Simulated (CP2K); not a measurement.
# GeSiH5Cl (SMILES Cl[SiH2][GeH3]): GFN2-xTB

Aim: the vertical ionisation energy of GeSiH5Cl at GFN2-xTB, from 2 runs. 

Program for the calculation: CP2K 2026.2.

3 further runs of the same task are left out: 3 set aside as unsound or not needed.

## Step 1: The structure to begin with

The species is GeSiH5Cl (8 atoms), meant as a singlet with charge 0. SMILES: `Cl[SiH2][GeH3]`. The shape is that of a PBE0-D4/def2-TZVP optimisation.

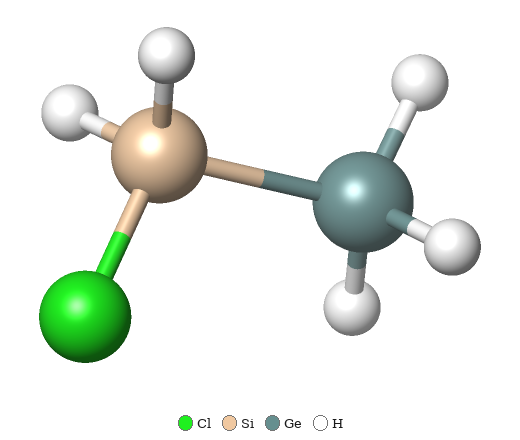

The structure, seen from a chosen angle (chlorine green, silicon light orange, germanium teal, hydrogen white).

## Step 2: The energy at GFN2-xTB

File run.inp:

```
&GLOBAL
   PROJECT_NAME run
   RUN_TYPE ENERGY
   PRINT_LEVEL MEDIUM
&END GLOBAL

&FORCE_EVAL
   METHOD QS
   &DFT
      &QS
         METHOD XTB
         EPS_DEFAULT 1.0E-10
         &XTB
            GFN_TYPE TBLITE
            &TBLITE
               METHOD GFN2
            &END TBLITE
            CHECK_ATOMIC_CHARGES F
         &END XTB
      &END QS
      ! cluster boundary conditions
      &POISSON
         PERIODIC NONE
         POISSON_SOLVER ANALYTIC
      &END POISSON
      &SCF
         SCF_GUESS ATOMIC
         EPS_SCF 1.0E-06
         MAX_SCF 150
         ADDED_MOS 2
         &DIAGONALIZATION
            ALGORITHM STANDARD
         &END DIAGONALIZATION
         &MIXING
            METHOD DIRECT_P_MIXING
            ALPHA 0.4
         &END MIXING
         &SMEAR ON
            METHOD FERMI_DIRAC
            ELECTRONIC_TEMPERATURE [K] 300
         &END SMEAR
      &END SCF
      &PRINT
         &MOMENTS
            PERIODIC F
            REFERENCE COM
            MAX_MOMENT 1
         &END MOMENTS
         &MO ON
            ENERGIES T
            OCCUPATION_NUMBERS T
            NDIGITS 6
            &EACH
               QS_SCF 0
            &END EACH
            ADD_LAST NUMERIC
         &END MO
         &HIRSHFELD OFF
         &END HIRSHFELD
      &END PRINT
   &END DFT
   &SUBSYS
      ! vacuum box
      &CELL
         ABC 16.3 15.7 16.2
         PERIODIC NONE
      &END CELL
      &COORD
         SCALED T
         Cl   0.36896319   0.57990446   0.48189815
         Si   0.48406748   0.54075796   0.44508951
         Ge   0.54514724   0.46019745   0.55308951
         H    0.47428221   0.48922930   0.36892284
         H    0.53282822   0.61802548   0.42562654
         H    0.55310429   0.51522293   0.63107716
         H    0.63103681   0.43005096   0.52672531
         H    0.49201227   0.38197452   0.57268827
      &END COORD
   &END SUBSYS
&END FORCE_EVAL
```

The run is started by

```sh
$ OMP_NUM_THREADS=1 cp2k.psmp -i run.inp > run.out 2>&1
```

What it wrote:

```text
CP2K| version string:                                       CP2K version 2026.2
[...]
 GLOBAL| Method name                                                        CP2K
[...]
 GLOBAL| Run type                                                         ENERGY
[...]
                             - Atoms:                                          8
[...]
                             - Spherical basis functions:                     32
[...]
 Number of electrons:                                                         20
[...]
  *** SCF run converged in    25 steps ***
[...]
  Fermi energy:                                                -0.25065536572145
[...]
 TB_DIPOLE| Moment [Debye]          1.87710583      -0.52385806      -0.79717834
 TB_DIPOLE| Derivative [a.u.]       0.00000000       0.00000000       0.00000000
[...]
 ENERGY| Total FORCE_EVAL ( QS ) energy [hartree]            -10.794267740488376
[...]
```

Wall time 0.78 s (1 thread of Intel Xeon 6975P-C (Granite Rapids), shared host); peak memory 0.28 GiB.

## Step 3: The doublet cation, same level

File gas.inp:

```
&GLOBAL
 PROJECT gas
 RUN_TYPE ENERGY
 PRINT_LEVEL MEDIUM
&END GLOBAL

&FORCE_EVAL
 METHOD Quickstep
 &DFT
  CHARGE 1
  MULTIPLICITY 2
  UKS T
  &QS
   METHOD XTB
   EPS_DEFAULT 1.0E-10
   &XTB
    GFN_TYPE TBLITE
    &TBLITE
     METHOD GFN2
    &END TBLITE
    CHECK_ATOMIC_CHARGES F
   &END XTB
  &END QS
  &POISSON
   PERIODIC NONE
   POISSON_SOLVER ANALYTIC
  &END POISSON
  &SCF
   SCF_GUESS ATOMIC
   EPS_SCF 1.0E-06
   MAX_SCF 150
   ADDED_MOS 2
   &DIAGONALIZATION
    ALGORITHM STANDARD
   &END DIAGONALIZATION
   &MIXING
    METHOD DIRECT_P_MIXING
    ALPHA 0.4
   &END MIXING
   &SMEAR ON
    METHOD FERMI_DIRAC
    ELECTRONIC_TEMPERATURE [K] 300
    FIXED_MAGNETIC_MOMENT 1.0
   &END SMEAR
  &END SCF
  &PRINT
   &MOMENTS
    PERIODIC F
    REFERENCE COM
    MAX_MOMENT 1
   &END MOMENTS
   &MO ON
    ENERGIES T
    OCCUPATION_NUMBERS T
    NDIGITS 6
    &EACH
     QS_SCF 0
    &END EACH
    ADD_LAST NUMERIC
   &END MO
   &HIRSHFELD OFF
   &END HIRSHFELD
  &END PRINT
 &END DFT
 &SUBSYS
  &CELL
   ABC [angstrom] 16.3 15.7 16.2
   PERIODIC NONE
  &END CELL
  &COORD
   SCALED T
   Cl   0.36896319   0.57990446   0.48189815
   Si   0.48406748   0.54075796   0.44508951
   Ge   0.54514724   0.46019745   0.55308951
   H    0.47428221   0.48922930   0.36892284
   H    0.53282822   0.61802548   0.42562654
   H    0.55310429   0.51522293   0.63107716
   H    0.63103681   0.43005096   0.52672531
   H    0.49201227   0.38197452   0.57268827
  &END COORD
 &END SUBSYS
&END FORCE_EVAL
```

The run is started by

```sh
$ OMP_NUM_THREADS=1 cp2k.psmp -i gas.inp > gas.out 2>&1
```

What it wrote:

```text
CP2K| version string:                                       CP2K version 2026.2
[...]
 GLOBAL| Method name                                                        CP2K
[...]
 GLOBAL| Run type                                                         ENERGY
[...]
                             - Atoms:                                          8
[...]
                             - Spherical basis functions:                     32
[...]
 Number of electrons:                                                         10
[...]
  *** SCF run converged in    28 steps ***
[...]
  Fermi energy:                                                -0.53260036053732
[...]
 TB_DIPOLE| Moment [Debye]          2.02261933       0.04614536      -2.20246791
 TB_DIPOLE| Derivative [a.u.]       0.00000000       0.00000000       0.00000000
[...]
 ENERGY| Total FORCE_EVAL ( QS ) energy [hartree]            -10.305030824855246
[...]
```

Run time: 0.8 s. Hardware: 1 thread of Intel Xeon 6975P-C (Granite Rapids), shared host; peak memory 0.28 GiB.

## Step 4: Results

At GFN2-xTB:

| quantity | value |
| --- | --- |
| singlet GeSiH5Cl: total energy | -10.79427 Eh |
| singlet GeSiH5Cl: dipole moment (from atomic charges alone) | 2.11 D |
| singlet GeSiH5Cl: HOMO energy | -10.68 eV |
| singlet GeSiH5Cl: LUMO energy | -5.92 eV |
| singlet GeSiH5Cl: HOMO–LUMO gap | 4.76 eV |
| singlet GeSiH5Cl: dispersion energy | -12.98 kJ/mol |
| doublet cation: total energy | -10.30503 Eh |
| doublet cation: HOMO energy (highest over α and β) | -16.17 eV |
| doublet cation: LUMO energy (lowest over α and β) | -15.96 eV |
| doublet cation: dispersion energy | -10.12 kJ/mol |
| vertical ionisation energy (to the doublet cation) | 13.313 eV |

**Reading.** Removing an electron at fixed nuclei costs 13.31 eV (1284 kJ/mol). No empirical shift is applied, and without it xTB methods put this difference several eV too high. The dipole (singlet GeSiH5Cl) comes from point charges on the atoms alone, without atomic dipoles, so it is partial.
